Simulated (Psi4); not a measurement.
**ICl (iodine monochloride): PBE/def2-TZVP (core potential, sweep point 5)**

What is the vertical singlet–triplet gap of ICl (iodine monochloride) at PBE/def2-TZVP (core potential, sweep point 5)? 

Program for the calculation: Psi4 1.11.

5 further runs of the same task are left out: 1 that didn't finish, 4 set aside as unsound or not needed.

## 1. The structure to begin with

The species is ICl (2 atoms), meant as a singlet with charge 0. SMILES: `ClI`. Geometry: relaxed at PBE0-D4/def2-TZVP.

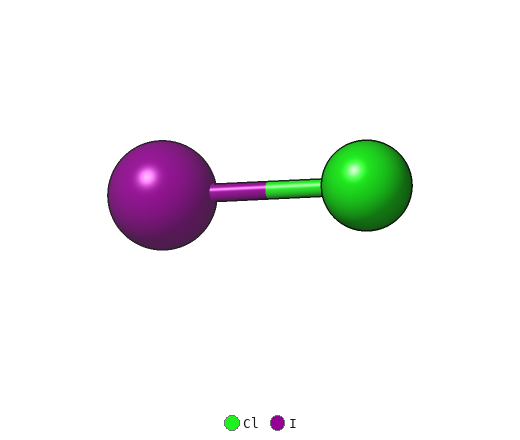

Viewed from a chosen angle; chlorine green, iodine purple.

## 2. A single-point energy at PBE/def2-TZVP (core potential, sweep point 5)

Input file input.in:

```
memory 1600 mb

molecule {
  0 1
  Cl     0.000000     0.000000    -0.002580
  I      0.000000     0.000000     2.309100
  symmetry c1
}

set {
  basis def2-TZVP
  puream true
  scf_type pk
  dft_radial_points 99
  dft_spherical_points 590
  d_convergence 1e-06
  e_convergence 1e-06
}

energy("pbe")
```

Started as:

```bash
$ psi4 -n 1 input.in input.out
```

input.out:

```text
[...]
    !!!  WARNING: ECP capability is in beta. Please check occupations closely.  !!!
[...]
  Running in c1 symmetry.
[...]
  Nuclear repulsion =   97.288688112000813
[...]
  Multiplicity = 1
[...]
  Nalpha       = 21
  Nbeta        = 21
[...]
    Number of basis functions: 87
[...]
   @RKS iter   1:  -757.38523226002644   -1.84332e+00   1.03309e-02 ADIIS/DIIS
[...]
   @RKS iter   9:  -757.72028599439659   -5.46801e-08   3.08435e-07 DIIS
[...]
    Orbital Energies [Eh]
    ---------------------
    Doubly Occupied:
       1A   -100.685829     2A     -9.198469     3A     -7.023921
       4A     -7.010734     5A     -7.010734     6A     -6.651732
       7A     -4.724973     8A     -4.705247     9A     -4.705247
      10A     -1.860790    11A     -1.854994    12A     -1.854994
      13A     -1.839084    14A     -1.839084    15A     -0.785055
      16A     -0.640880    17A     -0.391803    18A     -0.326325
      19A     -0.326325    20A     -0.241747    21A     -0.241747
[...]
  @RKS Final Energy:  -757.72028599439659
   => Energetics <=
    Nuclear Repulsion Energy =             97.2886881120008127
    One-Electron Energy =               -1346.8814503840435464
    Two-Electron Energy =                 542.1346164567266896
    DFT Exchange-Correlation Energy =     -50.2621401790804896
    Empirical Dispersion Energy =           0.0000000000000000
    VV10 Nonlocal Energy =                  0.0000000000000000
    Total Energy =                       -757.7202859943965905
[...]
 Multipole Moments:
 ------------------------------------------------------------------------------------
     Multipole            Electronic (a.u.)      Nuclear  (a.u.)        Total (a.u.)
 ------------------------------------------------------------------------------------
 L = 1.  Multiply by 2.5417464519 to convert [e a0] to [Debye]
 Dipole X            :          0.0000000            0.0000000            0.0000000
 Dipole Y            :          0.0000000            0.0000000            0.0000000
 Dipole Z            :         35.0437496          -34.6282319            0.4155177
 Magnitude           :                                                    0.4155177
[...]
```

It took 6.6 s on 1 thread of Intel Xeon at 2.70GHz, shared host; peak memory 0.55 GiB.

## 3. The triplet at the same level

Input file cli.inp:

```
memory 1600 MB

molecule molecule1 {
  0 3
  Cl     0.000000     0.000000    -0.002580
  I      0.000000     0.000000     2.309100
  symmetry c1
}

set reference uks
set puream true
set scf_type pk
set dft_radial_points 99
set dft_spherical_points 590
set d_convergence 1e-06
set e_convergence 1e-06
set maxiter 100

e_tot, wfn = energy("pbe/def2-TZVP", return_wfn=True)
```

Started as:

```bash
$ psi4 -n 1 cli.inp cli.out
```

cli.out:

```text
[...]
    !!!  WARNING: ECP capability is in beta. Please check occupations closely.  !!!
[...]
  Running in c1 symmetry.
[...]
  Nuclear repulsion =   97.288688112000813
[...]
  Multiplicity = 3
[...]
  Nalpha       = 22
  Nbeta        = 20
[...]
    Number of basis functions: 87
[...]
   @UKS iter   1:  -757.17861572183131   -1.63670e+00   1.12707e-02 DIIS/ADIIS
[...]
   @UKS iter  15:  -757.64529754353896   -1.52646e-08   3.01749e-07 DIIS
[...]
   @S^2 Observed:                2.002447465E+00
[...]
    Orbital Energies [Eh]
    ---------------------
    Alpha Occupied:
       1A   -100.668942     2A     -9.183641     3A     -7.004586
       4A     -7.003403     5A     -6.995235     6A     -6.658108
       7A     -4.723933     8A     -4.721292     9A     -4.709841
      10A     -1.865080    11A     -1.864504    12A     -1.855014
      13A     -1.852819    14A     -1.850378    15A     -0.787716
      16A     -0.658661    17A     -0.391975    18A     -0.348204
      19A     -0.326587    20A     -0.275626    21A     -0.249402
      22A     -0.167151
    Alpha Virtual:
      23A      0.103024    24A      0.115429    25A      0.128206
[...]
  @UKS Final Energy:  -757.64529754353896
   => Energetics <=
    Nuclear Repulsion Energy =             97.2886881120008127
    One-Electron Energy =               -1346.8948876498793652
    Two-Electron Energy =                 542.2447853775245221
    DFT Exchange-Correlation Energy =     -50.2838833831848788
    Empirical Dispersion Energy =           0.0000000000000000
    VV10 Nonlocal Energy =                  0.0000000000000000
    Total Energy =                       -757.6452975435389590
[...]
 Multipole Moments:
 ------------------------------------------------------------------------------------
     Multipole            Electronic (a.u.)      Nuclear  (a.u.)        Total (a.u.)
 ------------------------------------------------------------------------------------
 L = 1.  Multiply by 2.5417464519 to convert [e a0] to [Debye]
 Dipole X            :          0.0000000            0.0000000            0.0000000
 Dipole Y            :          0.0000000            0.0000000            0.0000000
 Dipole Z            :         35.0355604          -34.6282319            0.4073285
 Magnitude           :                                                    0.4073285
[...]
```

It took 11 s on 1 thread of Intel Xeon at 2.70GHz, shared host; peak memory 0.55 GiB.

## 4. What came out

Level: PBE/def2-TZVP (core potential, sweep point 5).

```
                                        quantity          value
                           singlet: total energy  -757.72029 Eh
                          singlet: dipole moment         1.06 D
                            singlet: HOMO energy       -6.58 eV
                            singlet: LUMO energy       -4.30 eV
                          singlet: HOMO–LUMO gap        2.28 eV
                           triplet: total energy  -757.64530 Eh
                          triplet: dipole moment         1.04 D
     triplet: HOMO energy (highest over α and β)       -4.55 eV
                                   triplet: ⟨S²⟩          2.002
vertical energy of the triplet above the singlet       2.041 eV
```

In words: At this shape the triplet lies 2.04 eV (47 kcal/mol) above the singlet.
